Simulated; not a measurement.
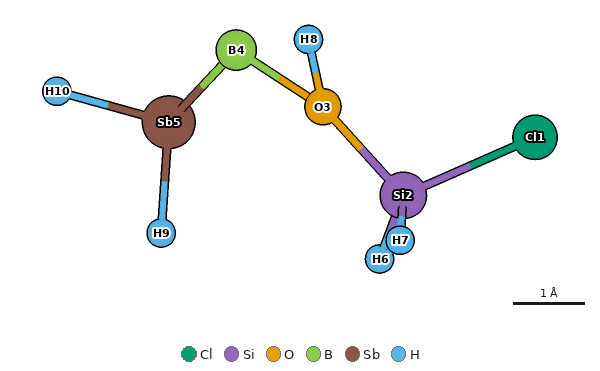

*The starting structure (ball-and-stick view, seen at a tilt; atoms are numbered from 1 in the order of the input). Sticks mark near contacts.*

Bond lengths as drawn: B–O 1.58 Å, B–Sb 2.29 Å, Cl–Si 2.05 Å, H–O 1.07 Å, H–Sb 1.69 to 1.71 Å, H–Si 1.46 Å and O–Si 1.69 Å.

## Run report: BSiSbH5ClO, molecular dynamics (part 1 of 5)

System: BSiSbH5ClO.
Method: RHF/def2-SVP.

It belongs to a series of runs on one base structure; here: dynamics from the highest image of the converged band. Figures and captions count atoms from 1; the log counts them from 0 in places.

## Input file
```yaml
crystal:
  periodic: [false, false, false]
  atoms:
    - { symbol: Cl, position_ang: [-3.068642, 0.447687, 1.312059] }
    - { symbol: Si, position_ang: [-1.305119, 1.075449, 0.47545] }
    - { symbol: O, position_ang: [-0.095908, -0.013099, 0.922244] }
    - { symbol: B, position_ang: [0.982074, -1.135947, 0.631359] }
    - { symbol: Sb, position_ang: [1.263923, -1.593271, -1.595597] }
    - { symbol: H, position_ang: [-1.396804, 1.033417, -0.98515] }
    - { symbol: H, position_ang: [-0.957462, 2.389308, 1.017982] }
    - { symbol: H, position_ang: [0.332274, -0.472726, 1.79367] }
    - { symbol: H, position_ang: [1.390098, 0.028374, -2.1144] }
    - { symbol: H, position_ang: [2.938667, -1.810292, -1.454618] }
basis:
  gaussian: { orbitals: def2-SVP }
hamiltonian:
  xc: hf
md:
  timestep: 0.5
  n_steps: 200
  ensemble: nve
  temperature: 300.0
  initial_velocities: maxwell_boltzmann
  seed: 9598
```

Hardware: 2 threads of Intel Xeon (Granite Rapids), 16 GiB of memory available, shared host.

Launched with:
```bash
dft run input.yaml --threads 2 --pin off --max-ram 3072MiB --backend cpu --events-out ev --progress --plain --runs-dir out
```

## Log
```
Engine: dft, x86_64-unknown-linux-gnu
Functional definition: HF
  exchange = exact_x
  correlation = 0
1292 factors; integrals over basis functions are off by at most 6.4e-4 eV
mean field evaluation 1: about -29650.7213 eV, gradient 2.8e1 eV
mean field evaluation 2: about -29650.8201 eV, gradient 2.8e1 eV
mean field evaluation 4: about -29653.2559 eV, gradient 3.9e0 eV
mean field evaluation 8: about -29653.3599 eV, gradient 1.1e-1 eV
mean field -29653.36008653 eV, -1089.7408834106 hartree, gradient 4.5e-5 eV, S^2 0.000000; 0 other end points of the search recorded, 0 dependent functions left out
the calculation of the forces begins
reference -29653.36008653 eV, -1089.7408834106 hartree; 36, 36 occupied and 79, 79 virtual orbitals, 1292 factors
md step     0: t =     0.00 fs  T =   300.0 K  F+E_penalty+E_count = -29653.36008653 eV  E_kin = 0.310224 eV  conserved = -29653.04986253 eV  (41 SCF iters)
these checks for a lower state are left out or cut short: starts, cluster_reference, orbital_swaps, neighbouring_geometries, increment
1292 factors; integrals over basis functions are off by at most 6.3e-4 eV
mean field evaluation 16: about -29653.3574 eV, gradient 1.3e-3 eV
mean field -29653.35737303 eV, -1089.7407836915 hartree, gradient 2.7e-5 eV, S^2 0.000000; 0 other end points of the search recorded, 0 dependent functions left out
the calculation of the forces begins
reference -29653.35737303 eV, -1089.7407836915 hartree; 36, 36 occupied and 79, 79 virtual orbitals, 1292 factors
md step     1: t =     0.50 fs  T =   297.4 K  F+E_penalty+E_count = -29653.35737303 eV  E_kin = 0.307527 eV  conserved = -29653.04984629 eV  (45 SCF iters)
[... from here on the SCF iterations and repeated set-up lines of each step are left out, up to the last step ...]
md step     2: t =     1.00 fs  T =   289.9 K  F+E_penalty+E_count = -29653.34958152 eV  E_kin = 0.299793 eV  conserved = -29653.04978898 eV  (44 SCF iters)
md step     3: t =     1.50 fs  T =   278.4 K  F+E_penalty+E_count = -29653.33763413 eV  E_kin = 0.287934 eV  conserved = -29653.04970005 eV  (44 SCF iters)
md step     4: t =     2.00 fs  T =   264.3 K  F+E_penalty+E_count = -29653.32294377 eV  E_kin = 0.273346 eV  conserved = -29653.04959731 eV  (44 SCF iters)
md step     5: t =     2.50 fs  T =   249.1 K  F+E_penalty+E_count = -29653.30713556 eV  E_kin = 0.257633 eV  conserved = -29653.04950287 eV  (44 SCF iters)
md step     6: t =     3.00 fs  T =   234.3 K  F+E_penalty+E_count = -29653.29170401 eV  E_kin = 0.242268 eV  conserved = -29653.04943628 eV  (44 SCF iters)
md step     7: t =     3.50 fs  T =   220.8 K  F+E_penalty+E_count = -29653.27770742 eV  E_kin = 0.228298 eV  conserved = -29653.04940966 eV  (44 SCF iters)
md step     8: t =     4.00 fs  T =   209.0 K  F+E_penalty+E_count = -29653.26559253 eV  E_kin = 0.216172 eV  conserved = -29653.04942059 eV  (44 SCF iters)
md step     9: t =     4.50 fs  T =   199.0 K  F+E_penalty+E_count = -29653.25522110 eV  E_kin = 0.205766 eV  conserved = -29653.04945467 eV  (45 SCF iters)
md step    10: t =     5.00 fs  T =   190.1 K  F+E_penalty+E_count = -29653.24608704 eV  E_kin = 0.196597 eV  conserved = -29653.04948990 eV  (45 SCF iters)
md step    11: t =     5.50 fs  T =   182.0 K  F+E_penalty+E_count = -29653.23766062 eV  E_kin = 0.188159 eV  conserved = -29653.04950138 eV  (46 SCF iters)
md step    12: t =     6.00 fs  T =   174.4 K  F+E_penalty+E_count = -29653.22977246 eV  E_kin = 0.180305 eV  conserved = -29653.04946729 eV  (44 SCF iters)
md step    13: t =     6.50 fs  T =   167.9 K  F+E_penalty+E_count = -29653.22295842 eV  E_kin = 0.173588 eV  conserved = -29653.04937008 eV  (45 SCF iters)
md step    14: t =     7.00 fs  T =   164.0 K  F+E_penalty+E_count = -29653.21873981 eV  E_kin = 0.169545 eV  conserved = -29653.04919496 eV  (44 SCF iters)
md step    15: t =     7.50 fs  T =   165.3 K  F+E_penalty+E_count = -29653.21986660 eV  E_kin = 0.170942 eV  conserved = -29653.04892458 eV  (44 SCF iters)
md step    16: t =     8.00 fs  T =   176.1 K  F+E_penalty+E_count = -29653.23060196 eV  E_kin = 0.182069 eV  conserved = -29653.04853293 eV  (41 SCF iters)
md step    17: t =     8.50 fs  T =   202.3 K  F+E_penalty+E_count = -29653.25715087 eV  E_kin = 0.209172 eV  conserved = -29653.04797907 eV  (41 SCF iters)
md step    18: t =     9.00 fs  T =   252.5 K  F+E_penalty+E_count = -29653.30832711 eV  E_kin = 0.261117 eV  conserved = -29653.04720997 eV  (41 SCF iters)
md step    19: t =     9.50 fs  T =   338.7 K  F+E_penalty+E_count = -29653.39644181 eV  E_kin = 0.350259 eV  conserved = -29653.04618285 eV  (40 SCF iters)
md step    20: t =    10.00 fs  T =   476.9 K  F+E_penalty+E_count = -29653.53809423 eV  E_kin = 0.493161 eV  conserved = -29653.04493308 eV  (37 SCF iters)
md step    21: t =    10.50 fs  T =   686.8 K  F+E_penalty+E_count = -29653.75389830 eV  E_kin = 0.710200 eV  conserved = -29653.04369830 eV  (37 SCF iters)
md step    22: t =    11.00 fs  T =   988.6 K  F+E_penalty+E_count = -29654.06537608 eV  E_kin = 1.022342 eV  conserved = -29653.04303452 eV  (37 SCF iters)
md step    23: t =    11.50 fs  T =  1396.1 K  F+E_penalty+E_count = -29654.48738512 eV  E_kin = 1.443682 eV  conserved = -29653.04370325 eV  (36 SCF iters)
md step    24: t =    12.00 fs  T =  1906.3 K  F+E_penalty+E_count = -29655.01744390 eV  E_kin = 1.971274 eV  conserved = -29653.04616948 eV  (35 SCF iters)
md step    25: t =    12.50 fs  T =  2493.3 K  F+E_penalty+E_count = -29655.62838586 eV  E_kin = 2.578302 eV  conserved = -29653.05008360 eV  (35 SCF iters)
md step    26: t =    13.00 fs  T =  3110.9 K  F+E_penalty+E_count = -29656.27134404 eV  E_kin = 3.216895 eV  conserved = -29653.05444905 eV  (34 SCF iters)
md step    27: t =    13.50 fs  T =  3703.5 K  F+E_penalty+E_count = -29656.88804637 eV  E_kin = 3.829702 eV  conserved = -29653.05834449 eV  (34 SCF iters)
md step    28: t =    14.00 fs  T =  4219.0 K  F+E_penalty+E_count = -29657.42405938 eV  E_kin = 4.362802 eV  conserved = -29653.06125764 eV  (34 SCF iters)
md step    29: t =    14.50 fs  T =  4617.3 K  F+E_penalty+E_count = -29657.83757900 eV  E_kin = 4.774636 eV  conserved = -29653.06294301 eV  (34 SCF iters)
md step    30: t =    15.00 fs  T =  4874.4 K  F+E_penalty+E_count = -29658.10387358 eV  E_kin = 5.040474 eV  conserved = -29653.06339917 eV  (34 SCF iters)
md step    31: t =    15.50 fs  T =  4983.2 K  F+E_penalty+E_count = -29658.21582213 eV  E_kin = 5.153045 eV  conserved = -29653.06277684 eV  (34 SCF iters)
md step    32: t =    16.00 fs  T =  4951.7 K  F+E_penalty+E_count = -29658.18175353 eV  E_kin = 5.120490 eV  conserved = -29653.06126349 eV  (34 SCF iters)
md step    33: t =    16.50 fs  T =  4799.3 K  F+E_penalty+E_count = -29658.02205069 eV  E_kin = 4.962876 eV  conserved = -29653.05917461 eV  (35 SCF iters)
md step    34: t =    17.00 fs  T =  4552.3 K  F+E_penalty+E_count = -29657.76432818 eV  E_kin = 4.707405 eV  conserved = -29653.05692285 eV  (35 SCF iters)
md step    35: t =    17.50 fs  T =  4238.6 K  F+E_penalty+E_count = -29657.43788718 eV  E_kin = 4.383042 eV  conserved = -29653.05484547 eV  (35 SCF iters)
md step    36: t =    18.00 fs  T =  3883.9 K  F+E_penalty+E_count = -29657.06937125 eV  E_kin = 4.016258 eV  conserved = -29653.05311354 eV  (35 SCF iters)
md step    37: t =    18.50 fs  T =  3509.3 K  F+E_penalty+E_count = -29656.68061246 eV  E_kin = 3.628851 eV  conserved = -29653.05176112 eV  (35 SCF iters)
md step    38: t =    19.00 fs  T =  3130.8 K  F+E_penalty+E_count = -29656.28829030 eV  E_kin = 3.237542 eV  conserved = -29653.05074825 eV  (35 SCF iters)
md step    39: t =    19.50 fs  T =  2760.5 K  F+E_penalty+E_count = -29655.90457642 eV  E_kin = 2.854569 eV  conserved = -29653.05000739 eV  (37 SCF iters)
md step    40: t =    20.00 fs  T =  2406.6 K  F+E_penalty+E_count = -29655.53811499 eV  E_kin = 2.488643 eV  conserved = -29653.04947163 eV  (37 SCF iters)
md step    41: t =    20.50 fs  T =  2075.2 K  F+E_penalty+E_count = -29655.19498011 eV  E_kin = 2.145882 eV  conserved = -29653.04909855 eV  (37 SCF iters)
md step    42: t =    21.00 fs  T =  1770.2 K  F+E_penalty+E_count = -29654.87938442 eV  E_kin = 1.830563 eV  conserved = -29653.04882151 eV  (39 SCF iters)
md step    43: t =    21.50 fs  T =  1494.7 K  F+E_penalty+E_count = -29654.59431123 eV  E_kin = 1.545688 eV  conserved = -29653.04862368 eV  (41 SCF iters)
md step    44: t =    22.00 fs  T =  1250.7 K  F+E_penalty+E_count = -29654.34184714 eV  E_kin = 1.293363 eV  conserved = -29653.04848444 eV  (41 SCF iters)
md step    45: t =    22.50 fs  T =  1039.6 K  F+E_penalty+E_count = -29654.12345015 eV  E_kin = 1.075062 eV  conserved = -29653.04838823 eV  (31 SCF iters)
md step    46: t =    23.00 fs  T =   862.4 K  F+E_penalty+E_count = -29653.94013051 eV  E_kin = 0.891807 eV  conserved = -29653.04832330 eV  (32 SCF iters)
md step    47: t =    23.50 fs  T =   719.8 K  F+E_penalty+E_count = -29653.79259028 eV  E_kin = 0.744312 eV  conserved = -29653.04827850 eV  (32 SCF iters)
md step    48: t =    24.00 fs  T =   612.2 K  F+E_penalty+E_count = -29653.68135657 eV  E_kin = 0.633114 eV  conserved = -29653.04824238 eV  (31 SCF iters)
md step    49: t =    24.50 fs  T =   540.3 K  F+E_penalty+E_count = -29653.60692916 eV  E_kin = 0.558727 eV  conserved = -29653.04820171 eV  (33 SCF iters)
md step    50: t =    25.00 fs  T =   504.6 K  F+E_penalty+E_count = -29653.56996100 eV  E_kin = 0.521820 eV  conserved = -29653.04814078 eV  (32 SCF iters)
md step    51: t =    25.50 fs  T =   506.2 K  F+E_penalty+E_count = -29653.57148198 eV  E_kin = 0.523441 eV  conserved = -29653.04804126 eV  (31 SCF iters)
md step    52: t =    26.00 fs  T =   546.7 K  F+E_penalty+E_count = -29653.61316602 eV  E_kin = 0.565283 eV  conserved = -29653.04788340 eV  (32 SCF iters)
md step    53: t =    26.50 fs  T =   628.6 K  F+E_penalty+E_count = -29653.69762295 eV  E_kin = 0.649973 eV  conserved = -29653.04765006 eV  (36 SCF iters)
md step    54: t =    27.00 fs  T =   755.6 K  F+E_penalty+E_count = -29653.82866181 eV  E_kin = 0.781329 eV  conserved = -29653.04733278 eV  (43 SCF iters)
md step    55: t =    27.50 fs  T =   932.7 K  F+E_penalty+E_count = -29654.01142918 eV  E_kin = 0.964485 eV  conserved = -29653.04694440 eV  (43 SCF iters)
md step    56: t =    28.00 fs  T =  1166.0 K  F+E_penalty+E_count = -29654.25225027 eV  E_kin = 1.205712 eV  conserved = -29653.04653778 eV  (43 SCF iters)
md step    57: t =    28.50 fs  T =  1461.8 K  F+E_penalty+E_count = -29654.55789127 eV  E_kin = 1.511666 eV  conserved = -29653.04622576 eV  (43 SCF iters)
md step    58: t =    29.00 fs  T =  1825.4 K  F+E_penalty+E_count = -29654.93386944 eV  E_kin = 1.887593 eV  conserved = -29653.04627607 eV  (43 SCF iters)
md step    59: t =    29.50 fs  T =  2256.9 K  F+E_penalty+E_count = -29655.38091994 eV  E_kin = 2.333785 eV  conserved = -29653.04713470 eV  (42 SCF iters)
md step    60: t =    30.00 fs  T =  2745.5 K  F+E_penalty+E_count = -29655.88864077 eV  E_kin = 2.839042 eV  conserved = -29653.04959844 eV  (41 SCF iters)
md step    61: t =    30.50 fs  T =  3258.7 K  F+E_penalty+E_count = -29656.42460861 eV  E_kin = 3.369743 eV  conserved = -29653.05486581 eV  (42 SCF iters)
md step    62: t =    31.00 fs  T =  3727.9 K  F+E_penalty+E_count = -29656.91901799 eV  E_kin = 3.854962 eV  conserved = -29653.06405639 eV  (41 SCF iters)
md step    63: t =    31.50 fs  T =  4040.2 K  F+E_penalty+E_count = -29657.25373852 eV  E_kin = 4.177839 eV  conserved = -29653.07589904 eV  (39 SCF iters)
md step    64: t =    32.00 fs  T =  4070.8 K  F+E_penalty+E_count = -29657.29091990 eV  E_kin = 4.209542 eV  conserved = -29653.08137780 eV  (36 SCF iters)
md step    65: t =    32.50 fs  T =  3817.3 K  F+E_penalty+E_count = -29657.00965536 eV  E_kin = 3.947376 eV  conserved = -29653.06227903 eV  (36 SCF iters)
md step    66: t =    33.00 fs  T =  3578.1 K  F+E_penalty+E_count = -29656.72401133 eV  E_kin = 3.700061 eV  conserved = -29653.02395017 eV  (35 SCF iters)
md step    67: t =    33.50 fs  T =  3779.1 K  F+E_penalty+E_count = -29656.93364081 eV  E_kin = 3.907861 eV  conserved = -29653.02578026 eV  (34 SCF iters)
md step    68: t =    34.00 fs  T =  4392.6 K  F+E_penalty+E_count = -29657.61132594 eV  E_kin = 4.542291 eV  conserved = -29653.06903534 eV  (34 SCF iters)
md step    69: t =    34.50 fs  T =  4936.5 K  F+E_penalty+E_count = -29658.19587952 eV  E_kin = 5.104776 eV  conserved = -29653.09110313 eV  (33 SCF iters)
md step    70: t =    35.00 fs  T =  5079.9 K  F+E_penalty+E_count = -29658.33728052 eV  E_kin = 5.253074 eV  conserved = -29653.08420605 eV  (33 SCF iters)
md step    71: t =    35.50 fs  T =  4837.0 K  F+E_penalty+E_count = -29658.07137562 eV  E_kin = 5.001888 eV  conserved = -29653.06948765 eV  (33 SCF iters)
md step    72: t =    36.00 fs  T =  4364.0 K  F+E_penalty+E_count = -29657.57089519 eV  E_kin = 4.512729 eV  conserved = -29653.05816634 eV  (34 SCF iters)
md step    73: t =    36.50 fs  T =  3800.5 K  F+E_penalty+E_count = -29656.98163439 eV  E_kin = 3.930017 eV  conserved = -29653.05161734 eV  (38 SCF iters)
md step    74: t =    37.00 fs  T =  3232.3 K  F+E_penalty+E_count = -29656.39082880 eV  E_kin = 3.342497 eV  conserved = -29653.04833156 eV  (37 SCF iters)
md step    75: t =    37.50 fs  T =  2703.5 K  F+E_penalty+E_count = -29655.84254571 eV  E_kin = 2.795679 eV  conserved = -29653.04686629 eV  (37 SCF iters)
md step    76: t =    38.00 fs  T =  2233.6 K  F+E_penalty+E_count = -29655.35605651 eV  E_kin = 2.309717 eV  conserved = -29653.04633911 eV  (37 SCF iters)
md step    77: t =    38.50 fs  T =  1829.1 K  F+E_penalty+E_count = -29654.93772223 eV  E_kin = 1.891441 eV  conserved = -29653.04628093 eV  (36 SCF iters)
md step    78: t =    39.00 fs  T =  1490.2 K  F+E_penalty+E_count = -29654.58746076 eV  E_kin = 1.541009 eV  conserved = -29653.04645161 eV  (36 SCF iters)
md step    79: t =    39.50 fs  T =  1214.0 K  F+E_penalty+E_count = -29654.30206251 eV  E_kin = 1.255331 eV  conserved = -29653.04673118 eV  (34 SCF iters)
md step    80: t =    40.00 fs  T =   995.8 K  F+E_penalty+E_count = -29654.07684822 eV  E_kin = 1.029787 eV  conserved = -29653.04706084 eV  (36 SCF iters)
md step    81: t =    40.50 fs  T =   830.7 K  F+E_penalty+E_count = -29653.90647530 eV  E_kin = 0.859061 eV  conserved = -29653.04741437 eV  (37 SCF iters)
md step    82: t =    41.00 fs  T =   713.2 K  F+E_penalty+E_count = -29653.78530410 eV  E_kin = 0.737523 eV  conserved = -29653.04778137 eV  (37 SCF iters)
md step    83: t =    41.50 fs  T =   637.7 K  F+E_penalty+E_count = -29653.70754737 eV  E_kin = 0.659388 eV  conserved = -29653.04815925 eV  (36 SCF iters)
md step    84: t =    42.00 fs  T =   598.4 K  F+E_penalty+E_count = -29653.66731619 eV  E_kin = 0.618768 eV  conserved = -29653.04854831 eV  (36 SCF iters)
md step    85: t =    42.50 fs  T =   589.6 K  F+E_penalty+E_count = -29653.65863108 eV  E_kin = 0.609684 eV  conserved = -29653.04894740 eV  (60 SCF iters)
md step    86: t =    43.00 fs  T =   605.5 K  F+E_penalty+E_count = -29653.67546123 eV  E_kin = 0.626113 eV  conserved = -29653.04934850 eV  (37 SCF iters)
md step    87: t =    43.50 fs  T =   640.3 K  F+E_penalty+E_count = -29653.71187605 eV  E_kin = 0.662147 eV  conserved = -29653.04972921 eV  (37 SCF iters)
md step    88: t =    44.00 fs  T =   688.9 K  F+E_penalty+E_count = -29653.76241576 eV  E_kin = 0.712369 eV  conserved = -29653.05004649 eV  (35 SCF iters)
md step    89: t =    44.50 fs  T =   747.1 K  F+E_penalty+E_count = -29653.82276601 eV  E_kin = 0.772532 eV  conserved = -29653.05023448 eV  (35 SCF iters)
md step    90: t =    45.00 fs  T =   812.8 K  F+E_penalty+E_count = -29653.89074010 eV  E_kin = 0.840523 eV  conserved = -29653.05021671 eV  (36 SCF iters)
md step    91: t =    45.50 fs  T =   887.2 K  F+E_penalty+E_count = -29653.96739966 eV  E_kin = 0.917471 eV  conserved = -29653.04992909 eV  (36 SCF iters)
md step    92: t =    46.00 fs  T =   975.4 K  F+E_penalty+E_count = -29654.05796338 eV  E_kin = 1.008613 eV  conserved = -29653.04935057 eV  (36 SCF iters)
md step    93: t =    46.50 fs  T =  1086.5 K  F+E_penalty+E_count = -29654.17203725 eV  E_kin = 1.123504 eV  conserved = -29653.04853357 eV  (35 SCF iters)
md step    94: t =    47.00 fs  T =  1233.1 K  F+E_penalty+E_count = -29654.32275117 eV  E_kin = 1.275139 eV  conserved = -29653.04761233 eV  (35 SCF iters)
md step    95: t =    47.50 fs  T =  1429.2 K  F+E_penalty+E_count = -29654.52469889 eV  E_kin = 1.477918 eV  conserved = -29653.04678061 eV  (34 SCF iters)
md step    96: t =    48.00 fs  T =  1687.3 K  F+E_penalty+E_count = -29654.79104604 eV  E_kin = 1.744808 eV  conserved = -29653.04623825 eV  (34 SCF iters)
md step    97: t =    48.50 fs  T =  2015.8 K  F+E_penalty+E_count = -29655.13059120 eV  E_kin = 2.084456 eV  conserved = -29653.04613569 eV  (34 SCF iters)
md step    98: t =    49.00 fs  T =  2416.7 K  F+E_penalty+E_count = -29655.54560366 eV  E_kin = 2.499053 eV  conserved = -29653.04655047 eV  (34 SCF iters)
md step    99: t =    49.50 fs  T =  2884.9 K  F+E_penalty+E_count = -29656.03078082 eV  E_kin = 2.983258 eV  conserved = -29653.04752291 eV  (34 SCF iters)
md step   100: t =    50.00 fs  T =  3407.5 K  F+E_penalty+E_count = -29656.57279267 eV  E_kin = 3.523622 eV  conserved = -29653.04917060 eV  (33 SCF iters)
md step   101: t =    50.50 fs  T =  3962.0 K  F+E_penalty+E_count = -29657.14884997 eV  E_kin = 4.096993 eV  conserved = -29653.05185744 eV  (34 SCF iters)
md step   102: t =    51.00 fs  T =  4511.8 K  F+E_penalty+E_count = -29657.72196236 eV  E_kin = 4.665577 eV  conserved = -29653.05638556 eV  (34 SCF iters)
md step   103: t =    51.50 fs  T =  4996.3 K  F+E_penalty+E_count = -29658.23054246 eV  E_kin = 5.166531 eV  conserved = -29653.06401115 eV  (34 SCF iters)
md step   104: t =    52.00 fs  T =  5316.4 K  F+E_penalty+E_count = -29658.57319551 eV  E_kin = 5.497591 eV  conserved = -29653.07560419 eV  (34 SCF iters)
md step   105: t =    52.50 fs  T =  5333.0 K  F+E_penalty+E_count = -29658.60307832 eV  E_kin = 5.514729 eV  conserved = -29653.08834885 eV  (33 SCF iters)
md step   106: t =    53.00 fs  T =  4921.5 K  F+E_penalty+E_count = -29658.17934541 eV  E_kin = 5.089221 eV  conserved = -29653.09012402 eV  (33 SCF iters)
md step   107: t =    53.50 fs  T =  4135.6 K  F+E_penalty+E_count = -29657.34056886 eV  E_kin = 4.276574 eV  conserved = -29653.06399525 eV  (34 SCF iters)
md step   108: t =    54.00 fs  T =  3355.9 K  F+E_penalty+E_count = -29656.49594325 eV  E_kin = 3.470279 eV  conserved = -29653.02566467 eV  (34 SCF iters)
md step   109: t =    54.50 fs  T =  3027.8 K  F+E_penalty+E_count = -29656.15989217 eV  E_kin = 3.130974 eV  conserved = -29653.02891857 eV  (35 SCF iters)
md step   110: t =    55.00 fs  T =  3129.4 K  F+E_penalty+E_count = -29656.29866526 eV  E_kin = 3.236083 eV  conserved = -29653.06258253 eV  (36 SCF iters)
md step   111: t =    55.50 fs  T =  3262.5 K  F+E_penalty+E_count = -29656.45138835 eV  E_kin = 3.373679 eV  conserved = -29653.07770950 eV  (35 SCF iters)
md step   112: t =    56.00 fs  T =  3170.3 K  F+E_penalty+E_count = -29656.35028339 eV  E_kin = 3.278304 eV  conserved = -29653.07197944 eV  (35 SCF iters)
```

Run time: the run behind this (10 atoms in its input) needed 4.4 min of wall time on 2 threads of Intel Xeon 6975P-C (Granite Rapids). The machine was shared with other jobs. The program was a development build.
